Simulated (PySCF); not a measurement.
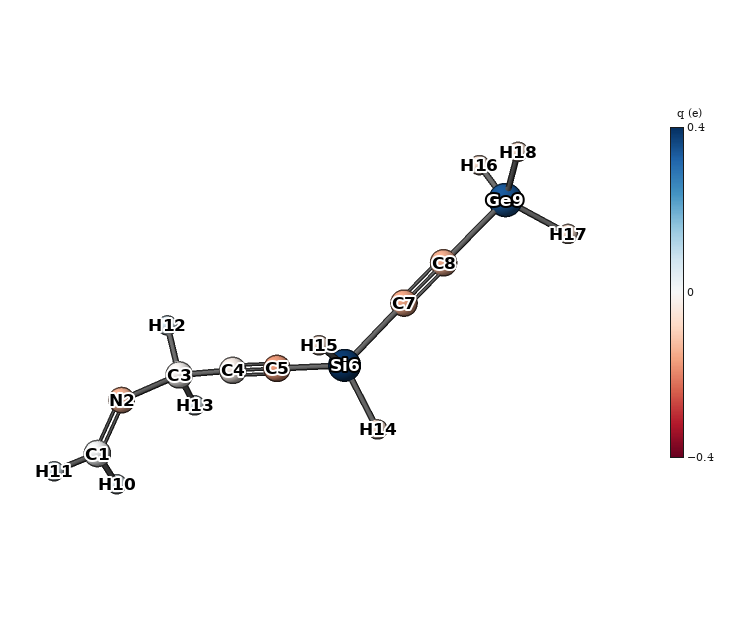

Atoms are coloured by their Hirshfeld charges. The geometry was computed by an optimisation with GFN2-xTB. No frequency run is at hand to confirm it as a minimum. Method: PBE0/pcSseg-1, gas phase (PySCF 2.14.0).

Give the Hirshfeld charges atom by atom.

| atom | value (e) |
| --- | --- |
| C1 | 0.01 |
| N2 | −0.14 |
| C3 | −0.01 |
| C4 | −0.02 |
| C5 | −0.17 |
| Si6 | 0.38 |
| C7 | −0.15 |
| C8 | −0.14 |
| Ge9 | 0.34 |
| H10 | 0.04 |
| H11 | 0.06 |
| H12 | 0.07 |
| H13 | 0.05 |
| H14 | −0.06 |
| H15 | −0.06 |
| H16 | −0.06 |
| H17 | −0.06 |
| H18 | −0.06 |

The geometry is semi-empirical. Around Ge, Si such bond lengths and angles can be off by a tenth of an ångström or more and by several degrees, and values that hang on the shape move with them.

The PBE0/pcSseg-1 NMR shielding run behind this (18 atoms in its input) took 57 s on one thread of Arm Neoverse V1, with a peak memory of 0.99 GiB. The host was shared, so the time is rough.
